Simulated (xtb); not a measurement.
Geometry relaxation of C$_{5}$H$_{8}$O (part 1 of 3)

The run: geometry relaxation of C$_{5}$H$_{8}$O. Method and program: GFN2-xTB (xtb 6.7.1).

The geometry comes from this level: GFN2-xTB.

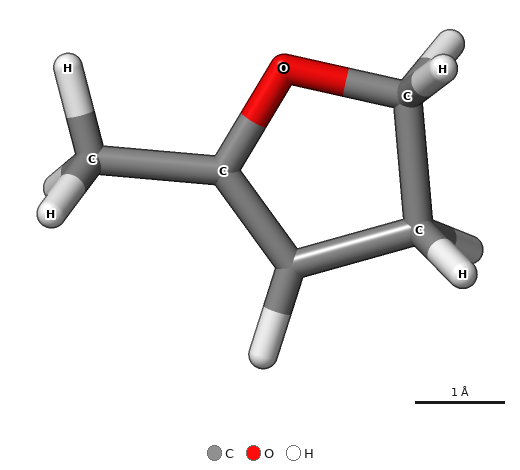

*The starting structure (stick view, seen at a tilt).*

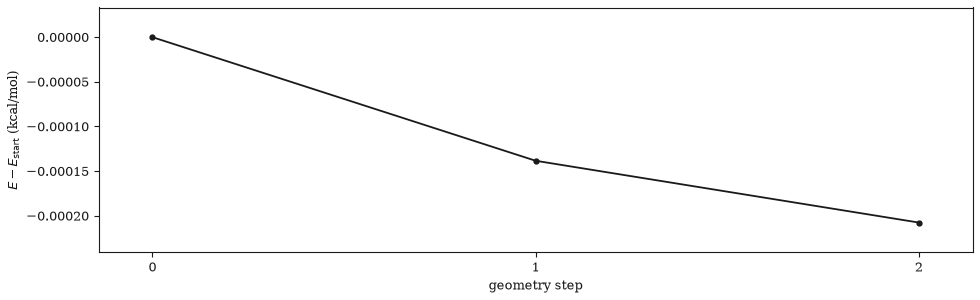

*Progress of the relaxation, step by step (steps are counted from 0).*

Over 2 geometry steps the energy falls by next to nothing (0.0 kcal/mol). No atom moves by more than 0.005 Å after the best rigid fit.

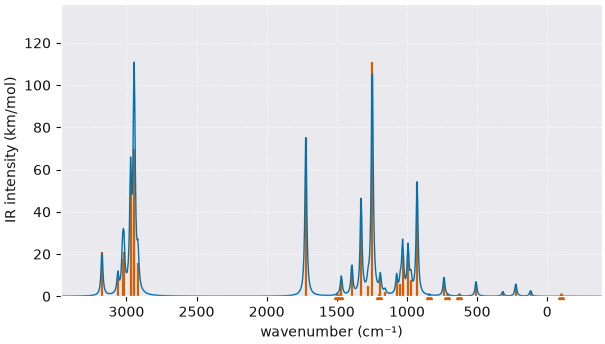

*Harmonic infrared spectrum, unscaled: sticks (degenerate modes added up, dark ones marked on the axis) with a Lorentzian envelope of 16 cm⁻¹ full width, scaled to the tallest stick; imaginary modes are drawn at negative wavenumbers.*

36 modes from 95i to 3174 cm⁻¹, 1 imaginary beyond 8i (95i cm⁻¹): not a clean minimum; so soft a mode can be a shallow saddle, an incomplete relaxation or noise of the force constants. The strongest line is at 1247 cm⁻¹ (111 km/mol).

The input and output of the run follow.

Input file (geom.xyz)
```
14

C     -0.852790     0.412820     1.973440
C     -0.267780     0.122290     0.633460
C      0.473140    -0.899190     0.217240
C      0.809900    -0.722320    -1.237110
C      0.108060     0.614360    -1.545360
O     -0.525240     1.047880    -0.343640
H     -0.068940     0.483030     2.724550
H     -1.539490    -0.377990     2.269130
H     -1.391560     1.354780     1.929550
H      0.796860    -1.736510     0.801430
H      1.888240    -0.666390    -1.402500
H      0.419850    -1.540010    -1.847810
H      0.811960     1.392940    -1.856090
H     -0.662220     0.514300    -2.316270
```

Run as:
```bash
xtb geom.xyz --ohess vtight -P 1 > geom.out 2> xtb.err
```

The program's output
```
* xtb version 6.7.1
   ID    Z sym.   atoms
    1    6 C      1-5
    2    8 O      6
    3    1 H      7-14

           -------------------------------------------------
          |                Calculation Setup                |
           -------------------------------------------------

          program call               : xtb geom.xyz --ohess vtight -P 1
          coordinate file            : geom.xyz
          omp threads                :                     1

           -------------------------------------------------
          |                 G F N 2 - x T B                 |
           -------------------------------------------------

      * Hamiltonian:
        H0-scaling (s, p, d)           1.850000    2.230000    2.230000
        zeta-weighting                 0.500000
      * Dispersion:
        s8                             2.700000
        a1                             0.520000
        a2                             5.000000
        s9                             5.000000
      * Repulsion:
        kExp                           1.500000    1.000000
        rExp                           1.000000
      * Coulomb:
        alpha                          2.000000
        third order                    shell-resolved
        anisotropic                    true
        a3                             3.000000
        a5                             4.000000
        cn-shift                       1.200000
        cn-exp                         4.000000
        max-rad                        5.000000

          ...................................................
          :                      SETUP                      :
          :.................................................:
          :  # basis functions                  32          :
          :  # atomic orbitals                  32          :
          :  # shells                           20          :
          :  # electrons                        34          :
          :  max. iterations                   250          :
          :  Hamiltonian                  GFN2-xTB          :
          :  restarted?                      false          :
          :  GBSA solvation                  false          :
          :  PC potential                    false          :
          :  electronic temp.          300.0000000     K    :
          :  accuracy                    1.0000000          :
          :  -> integral cutoff          0.2500000E+02      :
          :  -> integral neglect         0.1000000E-07      :
          :  -> SCF convergence          0.1000000E-05 Eh   :
          :  -> wf. convergence          0.1000000E-03 e    :
          :  Broyden damping             0.4000000          :
          :  net charge                          0          :
          :  unpaired electrons                  0          :
          ...................................................

 iter      E             dE          RMSdq      gap      omega  full diag
   1    -19.0441400 -0.190441E+02  0.363E+00    5.00       0.0  T
   2    -19.0736032 -0.294633E-01  0.217E+00    4.68       1.0  T
   3    -19.0713338  0.226941E-02  0.127E+00    4.84       1.0  T
   4    -19.0811431 -0.980926E-02  0.468E-01    4.71       1.0  T
   5    -19.0821645 -0.102139E-02  0.738E-02    4.74       1.0  T
   6    -19.0821697 -0.520651E-05  0.394E-02    4.74       1.0  T
   7    -19.0821704 -0.695585E-06  0.831E-03    4.74       3.2  T
   8    -19.0821706 -0.203825E-06  0.261E-03    4.74      10.2  T
   9    -19.0821706 -0.112316E-07  0.108E-03    4.74      24.8  T
  10    -19.0821706 -0.953200E-09  0.164E-04    4.74     162.7  T
  11    -19.0821706 -0.354916E-10  0.647E-05    4.74     413.1  T

   *** convergence criteria satisfied after 11 iterations ***

         #    Occupation            Energy/Eh            Energy/eV
      -------------------------------------------------------------
         1        2.0000           -0.7044263             -19.1684
       ...           ...                  ...                  ...
        11        2.0000           -0.4780113             -13.0073
        12        2.0000           -0.4713575             -12.8263
        13        2.0000           -0.4607836             -12.5386
        14        2.0000           -0.4559644             -12.4074
        15        2.0000           -0.4480356             -12.1917
        16        2.0000           -0.4444013             -12.0928
        17        2.0000           -0.3567457              -9.7075 (HOMO)
        18                         -0.1824366              -4.9644 (LUMO)
        19                          0.0284023               0.7729
        20                          0.0581616               1.5827
        21                          0.1111937               3.0257
        22                          0.1183691               3.2210
       ...                                ...                  ...
        32                          0.6565868              17.8666
      -------------------------------------------------------------
                  HL-Gap            0.1743091 Eh            4.7432 eV
             Fermi-level           -0.2695912 Eh           -7.3359 eV

 SCC (total)                   0 d,  0 h,  0 min,  0.006 sec
 SCC setup                      ...        0 min,  0.000 sec (  1.479%)
 Dispersion                     ...        0 min,  0.000 sec (  1.088%)
 classical contributions        ...        0 min,  0.000 sec (  0.346%)
 integral evaluation            ...        0 min,  0.001 sec ( 14.485%)
 iterations                     ...        0 min,  0.003 sec ( 48.344%)
 molecular gradient             ...        0 min,  0.002 sec ( 32.497%)
 printout                       ...        0 min,  0.000 sec (  1.617%)

         :::::::::::::::::::::::::::::::::::::::::::::::::::::
         ::                     SUMMARY                     ::
         :::::::::::::::::::::::::::::::::::::::::::::::::::::
         :: total energy             -18.833414265599 Eh    ::
         :: gradient norm              0.000403672450 Eh/a0 ::
         :: HOMO-LUMO gap              4.743192224507 eV    ::
         ::.................................................::
         :: SCC energy               -19.082158888496 Eh    ::
         :: -> isotropic ES            0.017770051698 Eh    ::
         :: -> anisotropic ES          0.002737715235 Eh    ::
         :: -> anisotropic XC          0.006052043880 Eh    ::
         :: -> dispersion             -0.007822725975 Eh    ::
         :: repulsion energy           0.248744622897 Eh    ::
         :: add. restraining           0.000000000000 Eh    ::
         :: total charge              -0.000000000000 e     ::
         :::::::::::::::::::::::::::::::::::::::::::::::::::::

      -----------------------------------------------------------
     |                   =====================                   |
     |                        A N C O P T                        |
     |                   =====================                   |
     |               Approximate Normal Coordinate               |
     |                Rational Function Optimizer                |
      -----------------------------------------------------------
      -----------------------------------------------------------
     |                   =====================                   |
     |                        A N C O P T                        |
     |                   =====================                   |
     |               Approximate Normal Coordinate               |
     |                Rational Function Optimizer                |
      -----------------------------------------------------------

          ...................................................
          :                      SETUP                      :
          :.................................................:
          :   optimization level         verytight          :
          :   max. optcycles                   280          :
          :   ANC micro-cycles                  20          :
          :   degrees of freedom                36          :
          :.................................................:
          :   RF solver                   davidson          :
          :   write xtbopt.log                true          :
          :   linear?                        false          :
          :   energy convergence         0.1000000E-06 Eh   :
          :   grad. convergence          0.2000000E-03 Eh/α :
          :   maxmium RF displ.          1.0000000          :
          :   Hlow (freq-cutoff)         0.1000000E-01      :
          :   Hmax (freq-cutoff)         5.0000000          :
          :   S6 in model hess.         20.0000000          :
          ...................................................

generating ANC from exact Hessian ...
Using Lindh-Hessian (1995)
 Shifting diagonal of input Hessian by    2.8900148327241759E-003
 Lowest  eigenvalues of input Hessian
    0.000000    0.000000    0.000000    0.000000    0.000000    0.000000
    0.010000    0.012179    0.021810    0.024936    0.045169    0.046634
    0.051057    0.055610    0.059840    0.068345    0.080314    0.094035
 Highest eigenvalues
    1.156363    1.256905    1.300056    1.399408    1.752786    1.965545

........................................................................
.............................. CYCLE    1 ..............................
........................................................................

 iter      E             dE          RMSdq      gap      omega  full diag
   1    -19.0821706 -0.190822E+02  0.139E-05    4.74       0.0  T
   2    -19.0821706 -0.117240E-12  0.885E-06    4.74    3019.9  T
   3    -19.0821706  0.149214E-12  0.539E-06    4.74    4960.9  T
     SCC iter.                  ...        0 min,  0.001 sec
     gradient                   ...        0 min,  0.002 sec
 * total energy  :   -18.8334143 Eh     change       -0.3971934E-11 Eh
   gradient norm :     0.0004039 Eh/α   predicted     0.0000000E+00 (-100.00%)
   displ. norm   :     0.0031160 α      lambda       -0.2633600E-06
   maximum displ.:     0.0027262 α      in ANC's #2, #11, #3, ...

........................................................................
.............................. CYCLE    2 ..............................
........................................................................

 iter      E             dE          RMSdq      gap      omega  full diag
   1    -19.0820572 -0.190821E+02  0.216E-03    4.74       0.0  T
   2    -19.0820572 -0.259388E-08  0.130E-03    4.74      20.6  T
   3    -19.0820572  0.109019E-08  0.955E-04    4.74      28.0  T
   4    -19.0820572 -0.570556E-08  0.906E-05    4.74     294.8  T
     SCC iter.                  ...        0 min,  0.001 sec
     gradient                   ...        0 min,  0.002 sec
 * total energy  :   -18.8334145 Eh     change       -0.2246990E-06 Eh
   gradient norm :     0.0000815 Eh/α   predicted    -0.1318321E-06 ( -41.33%)
   displ. norm   :     0.0039314 α      lambda       -0.8082548E-07
   maximum displ.:     0.0036312 α      in ANC's #2, #3, #7, ...

........................................................................
.............................. CYCLE    3 ..............................
........................................................................

 iter      E             dE          RMSdq      gap      omega  full diag
   1    -19.0820597 -0.190821E+02  0.165E-03    4.74       0.0  T
   2    -19.0820597 -0.467477E-09  0.101E-03    4.74      26.5  T
   3    -19.0820596  0.317135E-08  0.668E-04    4.74      40.0  T
   4    -19.0820597 -0.414577E-08  0.423E-05    4.74     631.2  T
     SCC iter.                  ...        0 min,  0.001 sec
     gradient                   ...        0 min,  0.002 sec
 * total energy  :   -18.8334146 Eh     change       -0.9613191E-07 Eh
   gradient norm :     0.0000997 Eh/α   predicted    -0.3845873E-07 ( -59.99%)
   displ. norm   :     0.0051215 α      lambda       -0.8698535E-07
   maximum displ.:     0.0046565 α      in ANC's #2, #3, #7, ...

   *** GEOMETRY OPTIMIZATION CONVERGED AFTER 3 ITERATIONS ***

------------------------------------------------------------------------
 total energy gain   :        -0.0000003 Eh       -0.0002 kcal/mol
 total RMSD          :         0.0018386 a0        0.0010 Å
 total power (kW/mol):        -0.0002808 (step)   -0.0501 (real)
------------------------------------------------------------------------

 ANCopt (total)                0 d,  0 h,  0 min,  0.017 sec
 optimizer setup                ...        0 min,  0.000 sec (  0.365%)
 model hessian                  ...        0 min,  0.002 sec ( 10.398%)
 ANC generation                 ...        0 min,  0.000 sec (  1.536%)
 coordinate transformation      ...        0 min,  0.000 sec (  0.187%)
 single point calculation       ...        0 min,  0.013 sec ( 78.819%)
 optimization log               ...        0 min,  0.000 sec (  1.074%)
 hessian update                 ...        0 min,  0.000 sec (  0.128%)
 rational function              ...        0 min,  0.000 sec (  1.989%)

================
 final structure:
================
14
 xtb: 6.7.1
C           -0.85289766670795        0.41271117347108        1.97333573320652
C           -0.26774078184958        0.12232213041389        0.63343549010732
C            0.47292598134942       -0.89942342581684        0.21729799185594
C            0.81025819551391       -0.72222112388427       -1.23706469113280
C            0.10786934221058        0.61438667117795       -1.54548162397389
O           -0.52467001163191        1.04843564453800       -0.34369341549092
H           -0.06894195287626        0.48155625723555        2.72494270337429
H           -1.54057510860492       -0.37740764920357        2.26846348422791
H           -1.39037171496162        1.35560089594830        1.93023277329612
H            0.79640317846402       -1.73666029115327        0.80173582045408
H            1.88864691872257       -0.66565805138252       -1.40216799885583
H            0.42077225770248       -1.53987978825673       -1.84805768013030
H            0.81130832762215        1.39287284067621       -1.85719184534584
H           -0.66299696495292        0.51335471623622       -2.31576674159260

 Bond Distances (Angstroems)
 ---------------------------
C1-C2=1.4907         C1-H7=1.0882         C1-H8=1.0883         C1-H9=1.0862         C2-C1=1.4907         C2-C3=1.3288
C2-O6=1.3706         C3-C2=1.3288         C3-C4=1.5035         C3-H10=1.0711        C4-C3=1.5035         C4-C5=1.5411
C4-H11=1.0924        C4-H12=1.0925        C5-C4=1.5411         C5-O6=1.4258         C5-H13=1.0945        C5-H14=1.0944
O6-C2=1.3706         O6-C5=1.4258         H7-C1=1.0882         H8-C1=1.0883         H9-C1=1.0862         H10-C3=1.0711
H11-C4=1.0924        H12-C4=1.0925        H13-C5=1.0945        H14-C5=1.0944
 C  H  Rav=1.0885 sigma=0.0072  Rmin=1.0711  Rmax=1.0945     8
 C  C  Rav=1.4660 sigma=0.0814  Rmin=1.3288  Rmax=1.5411     4
 O  C  Rav=1.3982 sigma=0.0276  Rmin=1.3706  Rmax=1.4258     2

 selected bond angles (degree)
 --------------------
H7-C1-C2=110.51                H8-C1-C2=110.51                H8-C1-H7=108.29                H9-C1-C2=109.13
H9-C1-H7=109.21                H9-C1-H8=109.17                C3-C2-C1=130.55                O6-C2-C1=115.82
O6-C2-C3=113.63                C4-C3-C2=109.72                H10-C3-C2=126.76               H10-C3-C4=123.52
C5-C4-C3=101.16                H11-C4-C3=111.95               H11-C4-C5=112.01               H12-C4-C3=111.89
H12-C4-C5=112.01               H12-C4-H11=107.83              O6-C5-C4=107.31                H13-C5-C4=112.39
H13-C5-O6=107.98               H14-C5-C4=112.45               H14-C5-O6=107.99               H14-C5-H13=108.54
C5-O6-C2=108.18

 selected dihedral angles (degree)
```

The xtb run behind this (14 atoms in its input) took 0.47 s (wall time) on one thread of Intel Xeon Platinum 8375C (Ice Lake). The host was shared with other jobs, which can slow a run.
